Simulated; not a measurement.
**GW calculation, with input and output: NaF**

System: NaF (F-43m, 2 atoms in the cell).
Method: DFT, PBE, plane waves, PAW, no spin polarisation.

The structure was built on a prototype by a generator. The geometry comes from this level: r2SCAN. It belongs to a series of runs on one base structure; here: G0W0 settings.

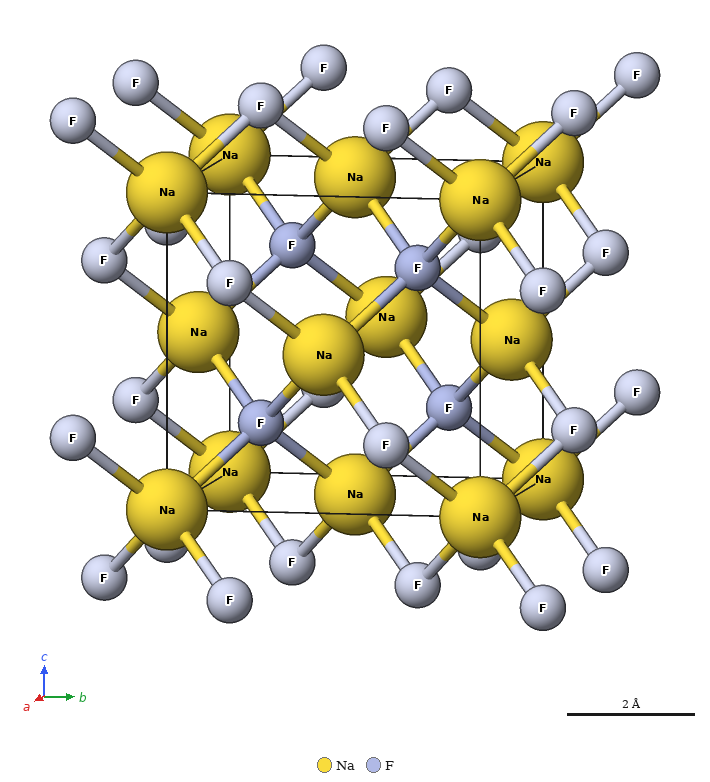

Fig. 1: The input geometry (ball-and-stick view of the cell 4 times as large as that of the calculation, set on its symmetry axes, seen slightly off an axis; neighbours outside the cell are drawn fainter). An atom can appear more than once, as a periodic image.

Input:
```yaml
crystal:
  lattice:
    - [0.0, 2.5312613679, 2.5312613679]
    - [2.5312613679, 0.0, 2.5312613679]
    - [2.5312613679, 2.5312613679, 0.0]
  atoms:
    - { symbol: Na, position: [0.0, 0.0, 0.0] }
    - { symbol: F, position: [0.25, 0.25, 0.25] }
kpoints:
  mp_grid: { grid: [4, 4, 4] }
hamiltonian:
  xc: pbe
scf:
  occupations: { method: fixed }
gw:
  n_empty_bands: 90
  ecut_chi: 110
  qp_bands: [v1, c1]
  qp_kpoints: band_edges
  screening: { model: godby_needs }
```

Hardware: 4 threads of Arm Neoverse V1, 112 GiB of memory available, shared host.

Command:
```bash
dft run input.yaml --threads 4 --pin off --max-ram 3686MiB --backend cpu --events-out ev --progress --plain --runs-dir out
```

Log:
```
Engine: dft, aarch64-unknown-linux-gnu
Pseudopotentials: kind: paw
Pseudopotential: Na, paw, valence charge 9, recommended cutoff 420 eV (normal), Na.paw
Pseudopotential: F, paw, valence charge 7, recommended cutoff 420 eV (normal), F.paw
Functional definition: PBE
  parameter kappa = 0.804
  parameter beta = 0.06672455060314922
  exchange = pbe_x(kappa = kappa, mu = beta*pi^2/3)
  correlation = pbe_c(beta = beta)
Crystal: 2 atoms, lattice volume = 32.437 Å³
Basis set: ecut = 420 eV, 609 PW (Γ)
Bands: 12, of which v1, the nominal top of the filled ones, is band 8 counted from 1 (7 counted from 0)
Symmetry: 24 space group operations
Space group: F-43m (ITA 216), of the structure as read, at distance tolerance 3.2e-5 Å
k-points: 8 of 64 (time reversal used)
Non-local potential: Na, projectors of the file, l = 0: 3, l = 1: 2, l = 2: 1
Non-local potential: F, projectors of the file, l = 0: 2, l = 1: 2, l = 2: 1
PAW form: soft (Blöchl's): semilocal exchange-correlation on the pseudo side does not see the compensation charge
PAW one-centre angular grid: Na, 110 points (default); XC on 64 Gauss nodes
PAW one-centre angular grid: F, 110 points (default); XC on 64 Gauss nodes
Initial density: superposition of atomic densities (neutral atoms: chi_scale 0, normalization atom), corrected by the library's trained network
Initial wavefunctions: pseudopotential atomic-orbital guess
Functional: x = pbe(κ = 0.804, μ = 0.2195149727645171), c = pbe(β = 0.06672455060314922)
SCF iter   1: F=—  HF=-2297.249647 eV  |F-HF|=—  |Δ(HF+E_count)|=         —  Δρ=6.35e-4  dr2=6.24e-5  ethr=1.77e-3  ⟨swp⟩=4.1  Hψ=466  notcnv=0  defer=12
preconditioner: auto → none  [insulator: Δε(μ)=5.614 eV  Ē_g=24.636 eV  n_scr=8 (ndim 8)  ℏωp=24.4 eV  f_vac=0.327  ε∞_Penn≈2.0]
SCF iter   2: F=—  HF=-2297.249221 eV  |F-HF|=—  |Δ(HF+E_count)|=   4.26e-4  Δρ=3.63e-4  dr2=1.53e-5  ethr=3.90e-7  ⟨swp⟩=2.8  Hψ=255  notcnv=0  defer=14
SCF iter   3: F=—  HF=-2297.249242 eV  |F-HF|=—  |Δ(HF+E_count)|=   2.13e-5  Δρ=1.71e-4  dr2=2.64e-6  ethr=9.54e-8  ⟨swp⟩=2.9  Hψ=148  notcnv=0  defer=14
SCF iter   4: F=—  HF=-2297.249262 eV  |F-HF|=—  |Δ(HF+E_count)|=   2.03e-5  Δρ=7.20e-5  dr2=7.07e-7  ethr=1.65e-8  ⟨swp⟩=2.0  Hψ=173  notcnv=0  defer=16
SCF iter   5: F=—  HF=-2297.249262 eV  |F-HF|=—  |Δ(HF+E_count)|=   1.57e-7  Δρ=3.16e-5  dr2=1.33e-7  ethr=4.42e-9  ⟨swp⟩=2.1  Hψ=158  notcnv=0  defer=16
SCF iter   6: F=-2297.249262 eV  HF=-2297.249262 eV  |F-HF|=4.92e-10  |Δ(HF+E_count)|=   5.88e-8  Δρ=2.57e-6  dr2=7.67e-10  ethr=6.25e-10  ⟨swp⟩=5.2  Hψ=374  notcnv=0
SCF 1 converged in 6 iterations: F = -2297.249262 eV  dr2 = 7.67e-10
  greatest PAW one-centre occupation: 0.999 electrons in one spin orbital (limit 2), on the Na atom at site 0 (counted from 0), in its partial waves of l = 0
NSCF: frozen V_eff on 8 k-points
G₀W₀ screening: q 1/8
G₀W₀ screening: q 2/8 (q-point 5)
G₀W₀ screening: q 3/8 (q-point 6)
G₀W₀ screening: q 4/8 (q-point 2)
G₀W₀ screening: q 5/8 (q-point 4)
G₀W₀ screening: q 6/8 (q-point 8)
G₀W₀ screening: q 7/8 (q-point 3)
G₀W₀ screening: q 8/8 (q-point 7)
G₀W₀ self-energy: k 1/8
G₀W₀ self-energy: k 2/8
G₀W₀ self-energy: k 3/8
G₀W₀ self-energy: k 4/8
G₀W₀ self-energy: k 5/8
G₀W₀ self-energy: k 6/8
G₀W₀ self-energy: k 7/8
G₀W₀ self-energy: k 8/8
NSCF: frozen V_eff on 1 k-points
SCF converged after 6 iterations
Free energy (F): -2297.249262 eV
Harris-Foulkes:  -2297.249262 eV  (|F-HF|=4.92e-10)
Internal energy: -2297.249262 eV  (E = F + TS)
E sigma→0 (E₀):  -2297.249262 eV
Fermi energy:    -1.014427 eV
--- Per-component energies (eV) ---
  E_band       = -262.395710
  E_kinetic    = 329.006317
  E_local      = -1959.436550  (includes V_loc(G=0)·N_el)
  E_nonlocal   = 188.811201
  E_hartree    = 719.402662
  E_xc         = -120.039430
  E_vxc        = -153.953261  (∫ρ·V_xc dr)
  E_paw        = -463.627291  (= ΣΔE_a)
  E_vpaw       = -105.631569  (= ΣTr[D̂ρ^β])
  E_aug_tail   = 0.001949  (compensation charges beyond the density's cutoff)
  E_ewald      = -991.368120
  E_smearing   = -0.000000  (= −TS)
  E_closure    = 0.000000  (closes the sum)
  Σ components = -2297.249262   (vs F -2297.249262, Δ=0.00e0)
--- Band table (eV; the first three rows and the last of 8) ---
  k-point 0: bands = ["-47.9568", "-19.8594", "-19.8594", "-19.8594", "-19.7490", "-1.0144", "-1.0144", "-1.0144", "4.6137", "18.3077", "18.3077", "18.3077"]
  k-point 1: bands = ["-47.9544", "-20.2705", "-19.8653", "-19.8653", "-19.3120", "-1.5006", "-1.0335", "-1.0335", "6.1223", "13.8714", "17.0435", "17.0435"]
  k-point 2: bands = ["-47.9520", "-20.4506", "-19.8711", "-19.8711", "-19.1071", "-1.8604", "-1.0523", "-1.0523", "8.9538", "9.9032", "16.1836", "16.1836"]
  k-point 7: bands = ["-47.9504", "-20.5177", "-19.9055", "-19.8899", "-18.9789", "-1.4963", "-1.4743", "-1.2105", "9.6155", "11.1276", "13.5922", "13.9213"]
--- G₀W₀: ω_p = 26.0794 eV, 64 q-points, 90 empty bands' worth ---
  eigenvalues of the whole cell's RPA ε∞ on this k-mesh (on a slab, of 1 + 4πα/V) = 1.6520, 1.6520, 1.6520; static W/v taken at q = 0 is 0.605326
  GN-PPA: 64340/477661 pairs with Re ω̃² < 0 across q-mesh
  bands read: the sum over 98 bands ends inside a degenerate multiplet in 2 slots, whose members it reads at an even weight; the widest, k=2: bands 98 to 99 (counted from 1) at 1/2 each
  gw.qp_kpoints: band_edges: 8 of 8 stored k-points solved, in 1 pass; an edge of the gap read off the rows below is read off those points alone
    ik  band        ε_KS         Σx   Σc(E_QP)       V_xc       Z   E_QP_lin       E_QP  E_QP is
     0     8     -1.0144   -30.9105     5.0799   -22.9872  0.8190    -3.9104    -3.8578  root
     0     9      4.6137    -4.0207    -2.3792    -7.6756  0.9121     5.8942     5.8894  root
     1     8     -1.0335   -30.9071     5.0805   -22.9709  0.8191    -3.9417    -3.8891  root
     1     9      6.1223    -5.4130    -2.2531    -9.1116  0.9043     7.5740     7.5678  root
     2     8     -1.0523   -30.9009     5.0813   -22.9503  0.8192    -3.9741    -3.9215  root
     2     9      8.9538    -5.5895    -2.2840    -9.4639  0.8969    10.5530    10.5443  root
     3     8     -1.0964   -30.7717     5.0631   -22.8278  0.8195    -4.0294    -3.9771  root
     3     9      6.5171    -5.5341    -2.2435    -9.2454  0.9032     7.9913     7.9849  root
     4     8     -1.1145   -30.7684     5.0640   -22.8103  0.8197    -4.0611    -4.0086  root
     4     9      8.7316    -4.9023    -2.3420    -8.7539  0.9013    10.2490    10.2413  root
     5     8     -1.0523   -30.9018     5.0809   -22.9524  0.8192    -3.9736    -3.9208  root
     5     9      7.9863    -5.5998    -2.2905    -9.4610  0.8999     9.5649     9.5569  root
     6     8     -1.1750   -30.6474     5.0488   -22.6808  0.8201    -4.1454    -4.0928  root
     6     9      8.9619    -2.5966    -2.4786    -6.2851  0.9120    10.1765    10.1718  root
     7     8     -1.2105   -30.4598     5.0177   -22.5119  0.8207    -4.1927    -4.1407  root
     7     9      9.6155    -3.1067    -2.4252    -6.8084  0.9071    10.8978    10.8920  root
```

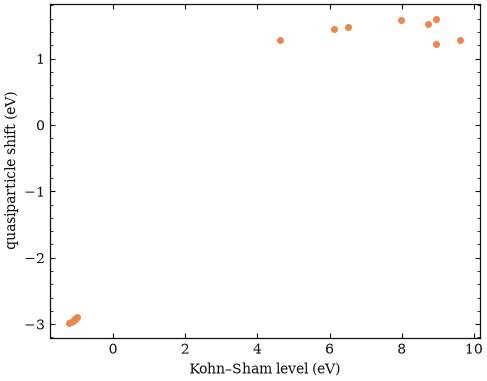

Fig. 2: Quasiparticle corrections (linearised) against the Kohn–Sham levels, for the bands and k-points computed. On this mesh the gap goes from 5.63 to 9.75 eV.

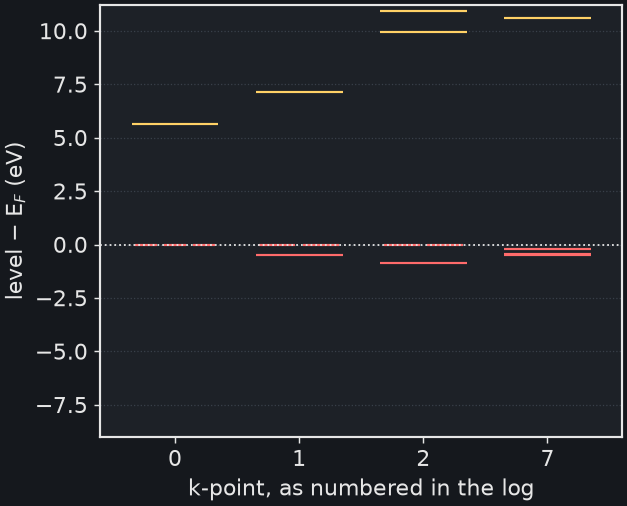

Fig. 3: Kohn–Sham levels near the Fermi level (dotted) at the few k-points that the log prints; levels within 0.02 eV of each other stand side by side. Among these points the highest filled and lowest empty levels are 5.63 eV apart, which is the gap on the mesh.

Key numbers:

```json
{"quantity": "outcome", "value": "converged"}
{"quantity": "space group (tolerance 0.01 Å)", "value": "F-43m (216)"}
{"quantity": "electrons treated", "value": "16"}
{"quantity": "free energy", "value": "−2297.2493 eV"}
{"quantity": "Fermi energy", "value": "−1.014 eV"}
{"quantity": "gap on the k-point mesh", "value": "5.63 eV"}
{"quantity": "quasiparticle gap on the mesh", "value": "9.75 eV"}
{"quantity": "wall time", "value": "3 s (CPU time 9.9 s)"}
{"quantity": "peak memory", "value": "0.35 GiB"}
```

Notes:

Settings chosen away from the usual ones: G0W0 settings. The GW levels are not extrapolated in basis or mesh.
